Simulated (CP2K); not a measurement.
# C3H8AlO (SMILES CC(C)[O][AlH]) at PM6

Aim: the vertical doublet–quartet gap of C3H8AlO at PM6, from 2 runs. 

The calculation is run with CP2K 2026.2.

2 further runs of the same task are left out: 2 set aside as unsound or not needed.

## 1. The molecule

C3H8AlO has 13 atoms, charge 0, and is taken as a doublet. SMILES: `CC(C)[O][AlH]`. The shape comes from a force field and isn't a relaxed structure. This is one conformer, not always the lowest.

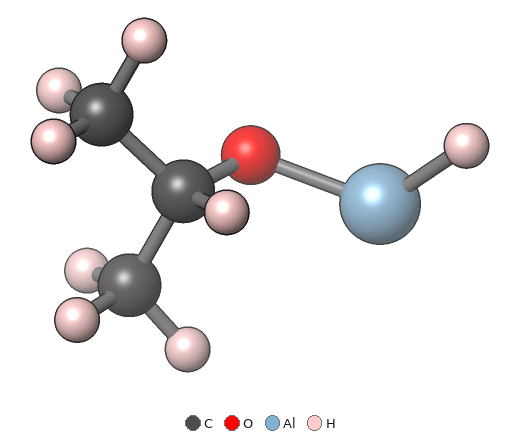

Viewed from a chosen angle; carbon dark grey, oxygen red, aluminium light blue, hydrogen pink.

## 2. The energy at PM6

Input file molecule.xyz:

```xyz
13

C     -1.316200    -0.758700    -0.243500
C     -0.091300     0.043600     0.100700
C      1.048000    -0.933300     0.239600
O      0.259500     0.979600    -0.935500
Al     1.072600     2.483400    -0.340100
H     -2.209900     0.015900    -0.357300
H     -1.213600    -1.253000    -1.213900
H     -1.578100    -1.427500     0.536200
H     -0.272100     0.561600     1.124200
H      2.001800    -0.390300     0.581900
H      1.267900    -1.455000    -0.687000
H      0.870200    -1.682300     1.051800
H      0.181700     3.781200     0.157700
```

Input file run.inp:

```
&global
  project run
  run_type ENERGY
  print_level MEDIUM
&end global
&force_eval
  method QUICKSTEP
  &dft
    multiplicity 2
    lsd T
    &qs
      method PM6
      eps_default 1.0E-10
      &se
        &coulomb
          cutoff [angstrom] 50
          rc_range [angstrom] 0
        &end coulomb
        &exchange
          cutoff [angstrom] 50
          rc_range [angstrom] 0
        &end exchange
      &end se
    &end qs
    &poisson
      periodic NONE
      poisson_solver ANALYTIC
    &end poisson
    &scf
      scf_guess ATOMIC
      eps_scf 1.0E-07
      max_scf 150
      &diagonalization
        algorithm STANDARD
      &end diagonalization
      &mixing
        method DIRECT_P_MIXING
        alpha 0.4
      &end mixing
    &end scf
    &print
      &moments
        periodic F
        reference COM
        max_moment 1
      &end moments
      &mo ON
        energies T
        occupation_numbers T
        ndigits 6
        &each
          qs_scf 0
        &end each
        add_last NUMERIC
      &end mo
      &hirshfeld OFF
      &end hirshfeld
    &end print
  &end dft
  &subsys
    &cell
      abc 20.2 21.5 18.3
      periodic NONE
    &end cell
    &topology
      coord_file_name molecule.xyz
      coord_file_format XYZ
      &center_coordinates
      &end center_coordinates
    &end topology
  &end subsys
&end force_eval
```

On the command line:

```console
$ OMP_NUM_THREADS=1 cp2k.psmp run.inp > run.out
```

The program printed:

```text
CP2K| version string:                                       CP2K version 2026.2
[...]
 GLOBAL| Method name                                                        CP2K
[...]
 GLOBAL| Run type                                                         ENERGY
[...]
                             - Atoms:                                         13
[...]
                             - Spherical basis functions:                     33
[...]
 Number of electrons:                                                         15
[...]
     1 P_Mix/Diag. 0.40E+00    0.0     0.40866087       -22.2026619508 -2.22E+01
[...]
    25 DIIS/Diag.  0.77E-07    0.0     0.00000009       -30.0331319745 -1.35E-13
  *** SCF run converged in    25 steps ***
  Core-core repulsion energy [eV]:                           2140.39127375767157
  Core Hamiltonian energy [eV]:                             -1326.79403786094645
  Two-electron integral energy [eV]:                        -3261.68063694051989
  Electronic energy [eV]:                                   -2957.63435633120616
  Total energy [eV]:                                         -817.24308257353493
  Atomic reference energy [eV]:                               817.10570645224311
  Heat of formation [kcal/mol]:                                -3.16796886700832
[...]
 SE_DIPOLE| Moment [Debye]         -0.52627077      -0.36104294      -1.93004213
 SE_DIPOLE| Derivative [a.u.]       0.00000000       0.00000000       0.00000000
 ENERGY| Total FORCE_EVAL ( QS ) energy [hartree]            -30.033131974529432
[...]
```

It took 0.53 s on 1 thread of Arm Neoverse N1, shared host; peak memory 0.14 GiB.

## 3. The quartet

molecule.xyz is that of step 2.

Input file qs.inp:

```
&GLOBAL
    PROJECT qs
    RUN_TYPE ENERGY
    PRINT_LEVEL MEDIUM
&END GLOBAL

&FORCE_EVAL
    METHOD QUICKSTEP
    &DFT
        MULTIPLICITY 4
        UNRESTRICTED_KOHN_SHAM T
        ! Quickstep
        &QS
            METHOD PM6
            EPS_DEFAULT 1.0E-10
            &SE
                &COULOMB
                    CUTOFF [angstrom] 50
                    RC_RANGE [angstrom] 0
                &END COULOMB
                &EXCHANGE
                    CUTOFF [angstrom] 50
                    RC_RANGE [angstrom] 0
                &END EXCHANGE
            &END SE
        &END QS
        &POISSON
            PERIODIC NONE
            POISSON_SOLVER ANALYTIC
        &END POISSON
        ! self-consistent field
        &SCF
            SCF_GUESS ATOMIC
            EPS_SCF 1.0E-07
            MAX_SCF 150
            &DIAGONALIZATION
                ALGORITHM STANDARD
            &END DIAGONALIZATION
            &MIXING
                METHOD DIRECT_P_MIXING
                ALPHA 0.4
            &END MIXING
        &END SCF
        &PRINT
            &MOMENTS
                PERIODIC F
                REFERENCE COM
                MAX_MOMENT 1
            &END MOMENTS
            &MO ON
                ENERGIES T
                OCCUPATION_NUMBERS T
                NDIGITS 6
                &EACH
                    QS_SCF 0
                &END EACH
                ADD_LAST NUMERIC
            &END MO
            &HIRSHFELD OFF
            &END HIRSHFELD
        &END PRINT
    &END DFT
    &SUBSYS
        ! vacuum box
        &CELL
            ABC 20.2 21.5 18.3
            PERIODIC NONE
        &END CELL
        &TOPOLOGY
            COORD_FILE_NAME molecule.xyz
            COORD_FILE_FORMAT XYZ
            &CENTER_COORDINATES
            &END CENTER_COORDINATES
        &END TOPOLOGY
    &END SUBSYS
&END FORCE_EVAL
```

On the command line:

```console
$ OMP_NUM_THREADS=1 cp2k.psmp -i qs.inp > qs.out 2>&1
```

The program printed:

```text
CP2K| version string:                                       CP2K version 2026.2
[...]
 GLOBAL| Method name                                                        CP2K
[...]
 GLOBAL| Run type                                                         ENERGY
[...]
                             - Atoms:                                         13
[...]
                             - Spherical basis functions:                     33
[...]
 Number of electrons:                                                         16
[...]
     1 P_Mix/Diag. 0.40E+00    0.0     0.49495098       -22.2026619508 -2.22E+01
[...]
    39 DIIS/Diag.  0.12E-06    0.0     0.00000010       -29.8863041697 -2.77E-13
  *** SCF run converged in    39 steps ***
  Core-core repulsion energy [eV]:                           2140.39127375767157
  Core Hamiltonian energy [eV]:                             -1298.84350634623297
  Two-electron integral energy [eV]:                        -3309.59092445263104
  Electronic energy [eV]:                                   -2953.63896857254849
  Total energy [eV]:                                         -813.24769481487726
  Atomic reference energy [eV]:                               817.10570645224311
  Heat of formation [kcal/mol]:                                88.96786894840594
[...]
 SE_DIPOLE| Moment [Debye]         -0.51506127       0.19641779      -0.41475530
 SE_DIPOLE| Derivative [a.u.]       0.00000000       0.00000000       0.00000000
 ENERGY| Total FORCE_EVAL ( QS ) energy [hartree]            -29.886304169676905
[...]
```

Run time: 0.58 s. Hardware: 1 thread of Arm Neoverse N1, shared host; peak memory 0.14 GiB.

## 4. Outcome

At PM6:

```
                                        quantity          value
                           doublet: total energy   -30.03313 Eh
                          doublet: dipole moment         2.03 D
     doublet: HOMO energy (highest over α and β)       -7.83 eV
                      doublet: heat of formation  -3.2 kcal/mol
                           quartet: total energy   -29.88630 Eh
                          quartet: dipole moment         0.69 D
     quartet: HOMO energy (highest over α and β)       -5.70 eV
                      quartet: heat of formation  89.0 kcal/mol
vertical energy of the quartet above the doublet       3.995 eV
```

In words: At this shape the quartet lies 4.00 eV (92 kcal/mol) above the doublet.
